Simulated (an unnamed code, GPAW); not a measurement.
# An Al chain with two Li atoms in line: relaxation, then transmission at several levels, part 2 of 4

Wanted: T(E) of an Al chain with two Li atoms in line at a relaxed geometry in two programs, beside the unrelaxed structure.

GPAW 26.7.0 and the unnamed code; unnamed-code plane waves; relaxation of the junction with the lead ends held (the session's first sound run).

So far. Step 2 (Relaxing the atoms): The relaxation lowered the energy of the cell by 0.358 eV.

## (3) Plane waves, PBE

Plane waves give the reference curve, free of the bias of atom-centred orbitals.

This step: unnamed-code plane waves; Landauer transmission by layers, zero bias (unnamed code).

Contents of input.yaml:

```yaml
crystal:
  lattice:
    - [9.0, 0.0, 0.0]
    - [0.0, 9.0, 0.0]
    - [0.0, 0.0, 39.3866]
  atoms:
    - { symbol: Al, position: [0.5, 0.5, 0.0304672147] }
    - { symbol: Al, position: [0.5, 0.5, 0.0914016442] }
    - { symbol: Al, position: [0.5, 0.5, 0.1523360737] }
    - { symbol: Al, position: [0.5, 0.5, 0.2132705032] }
    - { symbol: Al, position: [0.5, 0.5, 0.2742049326] }
    - { symbol: Al, position: [0.3442309193, 0.5248410282, 0.3261940784] }
    - { symbol: Al, position: [0.4851680497, 0.5019436869, 0.3823414339] }
    - { symbol: Li, position: [0.5375603378, 0.4943463504, 0.4522049209] }
    - { symbol: Li, position: [0.4671966231, 0.5059576415, 0.5462444136] }
    - { symbol: Al, position: [0.5151599539, 0.4980793208, 0.6161990571] }
    - { symbol: Al, position: [0.6502926915, 0.4735216294, 0.6730453431] }
    - { symbol: Al, position: [0.5, 0.5, 0.7257950674] }
    - { symbol: Al, position: [0.5, 0.5, 0.7867294968] }
    - { symbol: Al, position: [0.5, 0.5, 0.8476639263] }
    - { symbol: Al, position: [0.5, 0.5, 0.9085983558] }
    - { symbol: Al, position: [0.5, 0.5, 0.9695327853] }
kpoints:
  mp_grid: { grid: [1, 1, 2] }
hamiltonian:
  xc: pbe
scf:
  occupations: { method: fermi_dirac, width: 0.1 }
output:
  transmission:
    leads: [[0, 1]]
    e_range: [-2, 2]
    de: 0.025
    kmesh: [1, 1]
    reduced_basis: true
  write_potential: true
  write_density: true
  volumetric_format: npy
  elf: true
```

Launch:

```console
> dft run input.yaml --threads 4 --pin off --max-ram 8192MiB --backend cpu --events-out ev --progress --plain --runs-dir out
```

Numbers of over 12 decimals in the logs are rounded to 6 here.

Log:

```text
[...]
Crystal: 16 atoms, lattice volume = 3190.315 Å³
Basis set: ecut = 420 eV, 62271 PW (Γ)
Bands: 40, of which v1, the nominal top of the filled ones, is band 24 counted from 1 (23 counted from 0)
Symmetry: 1 space group operations
[...]
k-points: 2
[...]
SCF iter   1: F=—  HF=-7906.552917 eV  |F-HF|=—  |Δ(HF+E_count)|=         —  Δρ=2.41e-3  dr2=4.44e0  ethr=1.77e-3  ⟨swp⟩=9.0  Hψ=491  notcnv=0
[...]
SCF iter  10: F=-7906.348324 eV  HF=-7906.348324 eV  |F-HF|=3.34e-8  |Δ(HF+E_count)|=   1.34e-8  Δρ=4.13e-7  dr2=4.52e-8  ethr=2.08e-10  ⟨swp⟩=7.5  Hψ=320  notcnv=0
SCF 1 converged in 10 iterations: F = -7906.348324 eV  dr2 = 4.52e-8
[...]
transmission: 49 of 294 steps passed
transmission: 98 of 294 steps passed
[...]
transmission: 294 of 294 steps passed
WARN: The output density's exchange-correlation potential varies sharply where the density is thin. Do not read a vacuum level from v_tot or v_xc, or from such a field of the output density. On a cell that repeats whose density bears no net charge and no dipole along the vacuum's axis use v_es (v_loc + v_h of the components); under efield.dipole_correction with no amplitude use v_es + v_field, which holds any externa [...]
SCF converged after 10 iterations
Free energy (F): -7906.348324 eV
[...]
Internal energy: -7905.632210 eV  (E = F + TS)
E sigma→0 (E₀):  -7905.990267 eV
Entropy (-TS):   -0.716114 eV (-44.757 meV/atom)
Fermi energy:    -2.907097 eV
[...]
--- Band table (eV) ---
  k-point 0: bands = [... 20 lower, -3.1738, -3.1565, -3.0442, -3.0111, -2.8339, -2.7187, -2.6968, -2.6334, ... 12 higher]
  k-point 1: bands = [... 20 lower, -3.2149, -3.1570, -3.0095, -2.9682, -2.8639, -2.8378, -2.6268, -2.5528, ... 12 higher]
--- Transmission ---
  basis      : 717 plane waves across, 49 finite elements along
  points     : 1, standing for a mesh of 1 x 1
  filling    : by the input's occupations and mesh, since the crystals that have channels conduct as metals do. If one of these is a semiconductor, that mesh has misplaced its level
  energies   : 161 from -2.000000 to 2.000000 eV about the Fermi level, 0.025000 eV apart; the leads are filled to 0.000000 eV, and channels, transmission and decay are at 0.000000 eV
  crystal 0  : Al1, at the sites [0, 1], period 2.4000 Å, over 24.00 Å; its Hamiltonian steps by up to 20.4 meV
    offset         : up to 0.0000 Å between an atom of the period and one for which it stands
    filled         : 18.9 meV over the level at which it is neutral
    channels       : 2.000000e0 a spin
    conductance    : 1.9131e14 S/m² at 300 K; may be off by some 0.0 % by where its bands' edges are placed, 0.0 % from the distance to neutral
  junction   : crystal 0 to crystal 0, 0.70 to 37.68 Å
    transmission   : 4.966716e-1 a spin
    error estimate : 2.411109e-4 a spin from the reduction of the transverse basis, at the most 5.835333e-4 at 0.075000 eV
    conductance    : 4.9062e13 S/m² at 300 K (4.9052e13 on every other energy)
    error estimate : 0.0 % from the energy spacing and 0.0 % from band edges of the leads and from resonances (wavevectors taken as independent; lower de), 0.1 % from the reduction of the transverse basis, 21.2 % from the steps of its leads' Hamiltonians or their offsets (lay more layers), 9.4 % from the distance to neutral
    resistance     : 1.5155e-2 Ω µm² beyond half of each lead's own
```

Run time: 66 s. Hardware: 4 threads of AMD EPYC 7R43, shared host; peak memory 2.4 GiB; 3.5 min of CPU time.

The column dr2 measures how far the density is from self-consistency, as an energy; F and HF (Harris–Foulkes) agree once it is small.

This step gave:

```yaml
lead_level: 0 eV from the Fermi level
transmission_at_the_fermi_level_one_spin: 0.4967
open_channels_of_the_lead_at_the_fermi_level_one_spin: 2
step_of_the_potential_along_the_lead: 20.4 meV
offset_of_the_lead: 0 Å
filling_of_the_lead_less_its_bulk_value_in_size: 18.9 meV
conductance: 0.5129 G₀
```

One spin. The transmission, zone mean by energy, zero at the Fermi level:

```tsv
energy (eV)	transmission, zone mean
-2.0000	6.1e-5
-1.7500	7.1e-5
-1.5000	8.3e-5
-1.2500	0
-1.0000	0
-0.7500	0
-0.5000	0
-0.2500	0.170
0.0000	0.497
0.1750	1.00
0.2500	0.788
0.5000	0.222
0.7500	0.198
1.0000	0.0845
1.2500	0.0999
1.5000	0.140
1.7500	0.236
2.0000	0.426
```

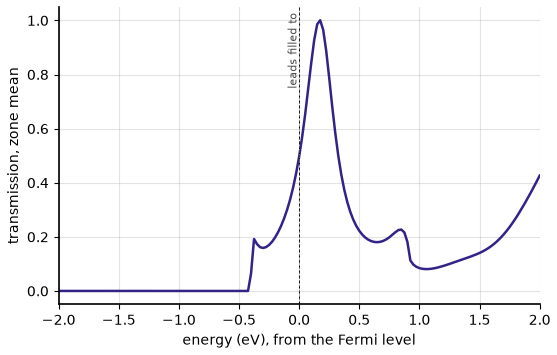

Transmission, zone mean against energy.

One spin. The open channels, zone mean by energy, zero at the Fermi level:

```tsv
energy (eV)	open channels, zone mean
-2.000	1
-1.500	1
-1.000	0
-0.500	0
0.000	2
0.500	2
1.000	3
1.500	3
2.000	3
```

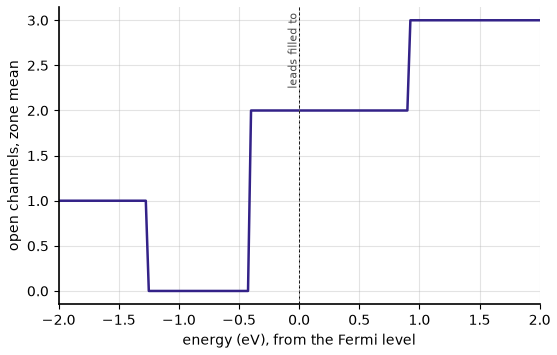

Open channels, zone mean, plotted against energy.

Crystal 0, spin -, k parallel (0, 0); distinct values, listed up to 1.5 1/Å. Table of Im kz of the slowest decaying states by energy, zero at the Fermi level:

```tsv
energy (eV)	decay 1 (Å⁻¹)	decay 2 (Å⁻¹)	decay 3 (Å⁻¹)	decay 4 (Å⁻¹)
-2.000	0.671	0.671	1.15	1.26
-1.500	0.556	0.556	1.09	1.21
-1.000	0.0802	0.410	0.411	1.03
-0.500	0.116	0.166	0.167	0.964
0.000	0.119	0.894	1.03	1.12
0.500	0.0928	0.817	0.966	1.06
1.000	0.732	0.895	0.994	1.08
1.500	0.635	0.819	0.925	1.02
2.000	0.521	0.734	0.851	0.950
```

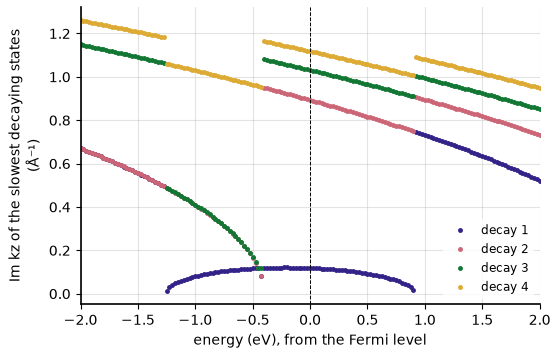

Im kz of the slowest decaying states, plotted against energy.

Crystal 0, spin -, k parallel (0, 0). Re kz of states that move upwards against energy, zero at the Fermi level:

```tsv
energy (eV)	channel 1 (Å⁻¹)	channel 2 (Å⁻¹)	channel 3 (Å⁻¹)
-2.000	1.13	-	-
-1.500	1.22	-	-
-1.000	-	-	-
-0.500	-	-	-
0.000	0.336	0.336	-
0.500	0.503	0.504	-
1.000	-1.26	0.628	0.628
1.500	-1.17	0.731	0.732
2.000	-1.11	0.822	0.822
```

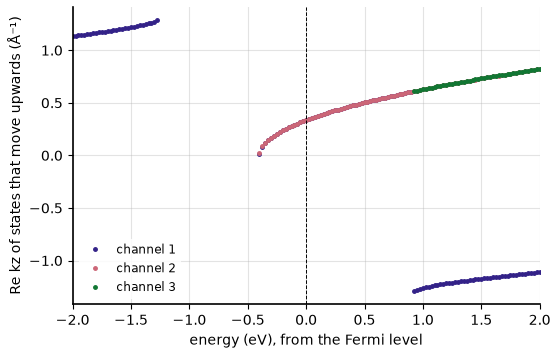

Re kz of states that move upwards against energy.

The electrostatic potential energy of an electron (with the applied field's), less the Fermi level, planar mean oscillates, so the rows of the table below give means over windows of 2.5 Å about each position, cut where the curve ends. Its first 14 maxima inside the range that stand out by 2 % of the span (Å: eV): 2.3: 3.82, 4.8: 3.83, 7.1: 3.79, 9.6: 3.77, 11.8: 3.47, 13.9: 3.35, 16.5: 3.22, 19.7: 2.99, 22.9: 3.22, 25.4: 3.36, 27.6: 3.50, 29.8: 3.77, 32.2: 3.79, 34.6: 3.83. Its first 14 minima: 1.2: 3.03, 3.6: 3.03, 6.0: 3.02, 8.5: 2.98, 10.8: 3.00, 13.0: 2.92, 15.2: 2.48, 17.8: 2.19, 21.4: 2.18, 24.1: 2.47, 26.4: 2.93, 28.6: 3.00, 30.9: 2.98, 33.4: 3.02.

Electrostatic potential energy of an electron (with the applied field's), less the Fermi level, planar mean against z; means over each step:

```tsv
z (Å)	electrostatic potential energy of an electron (with the applied field's), less the Fermi level, planar mean (eV)
0.0	3.35
2.5	3.36
5.0	3.35
7.5	3.32
10.0	3.32
12.5	3.14
15.0	2.84
17.5	2.69
20.0	2.82
22.5	2.79
25.0	2.89
27.5	3.14
30.0	3.31
32.5	3.33
35.0	3.36
37.5	3.36
```

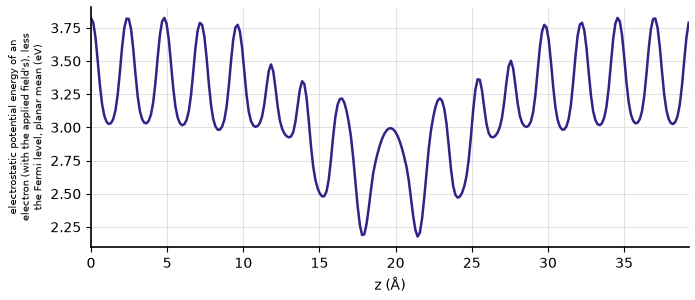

Electrostatic potential energy of an electron (with the applied field's), less the Fermi level, planar mean, plotted against z.

The valence density, planar mean oscillates, so the rows of the table below give means over windows of 2.33 Å about each position, cut where the curve ends. Its first 14 maxima inside the range that stand out by 2 % of the span (Å: e/Å³): 2.3: 0.0176, 4.7: 0.0176, 7.0: 0.0176, 9.3: 0.0175, 11.8: 0.0213, 13.9: 0.0191, 17.8: 0.0446, 21.4: 0.0428, 23.6: 0.0141, 25.5: 0.0188, 27.6: 0.0210, 30.1: 0.0175, 32.4: 0.0176, 34.7: 0.0176. Its first 14 minima: 1.2: 0.0126, 3.6: 0.0127, 6.0: 0.0127, 8.3: 0.0126, 10.6: 0.0138, 12.8: 0.0155, 17.1: 0.00560, 20.6: 0.00291, 22.2: 0.00550, 24.1: 0.0132, 26.4: 0.0153, 28.7: 0.0137, 31.1: 0.0126, 33.4: 0.0127.

Table of valence density, planar mean by z; means over each step:

```tsv
z (Å)	valence density, planar mean (e/Å³)
1.17	0.0154
3.50	0.0154
5.83	0.0154
8.16	0.0153
10.48	0.0165
12.82	0.0181
15.14	0.0146
17.48	0.0151
19.80	0.00304
22.13	0.0160
24.46	0.0154
26.80	0.0180
29.12	0.0161
31.45	0.0154
33.79	0.0154
36.12	0.0154
38.45	0.0150
```

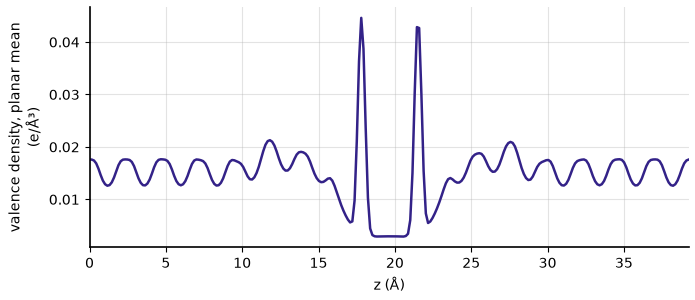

Valence density, planar mean, plotted against z.

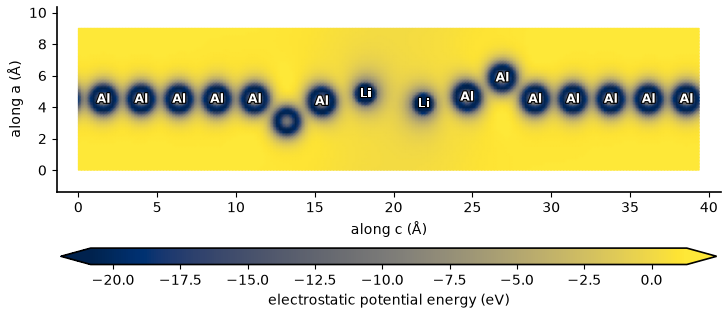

Electrostatic potential energy in the ca plane at fractional y = 0.494, with atoms of Al and Li within 0.2 Å of it. With pseudopotentials it is smooth inside the atoms' cores, unlike the true potential.

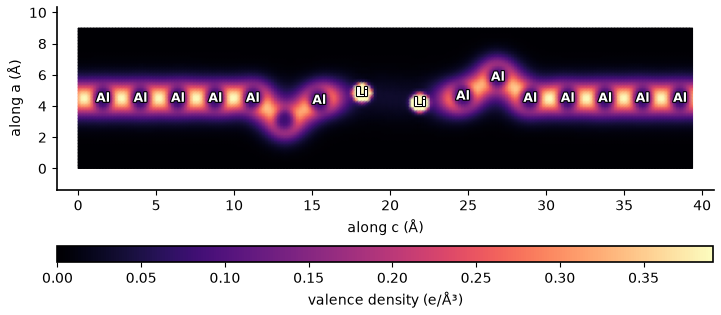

Valence density in the ca plane at fractional y = 0.494, with atoms of Al and Li within 0.2 Å of it. It is the smooth field of the valence electrons, not physical close to the nuclei.

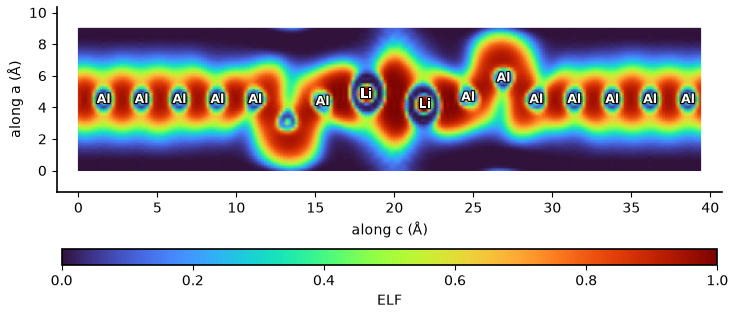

ELF in the ca plane at fractional y = 0.494, with atoms of Al and Li within 0.2 Å of it. It is the smooth field of the valence electrons, not physical close to the nuclei.

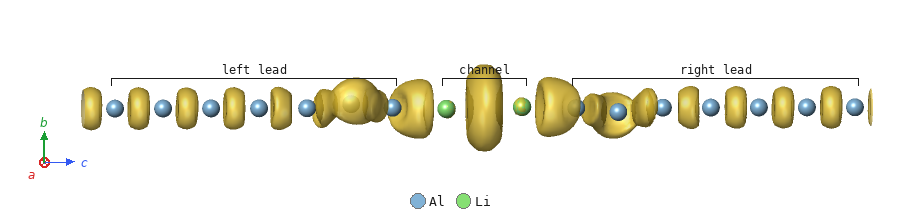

Surface of ELF = 0.85.

The largest of the program's own error estimates on the conductance is 21 %. T at the Fermi level is 0.497 of 2 open channels a spin.

[end of part 2 of 4]

[Logs are printed without paths, hosts, clocks, repeated set-up lines and the standing remarks that a program may print on its own settings, such as how far it seeks lower states.]

[Hosts, paths, dates, database ids (printed as entryN), source tags and the programs' standing remarks are cut or masked in the printed files.]
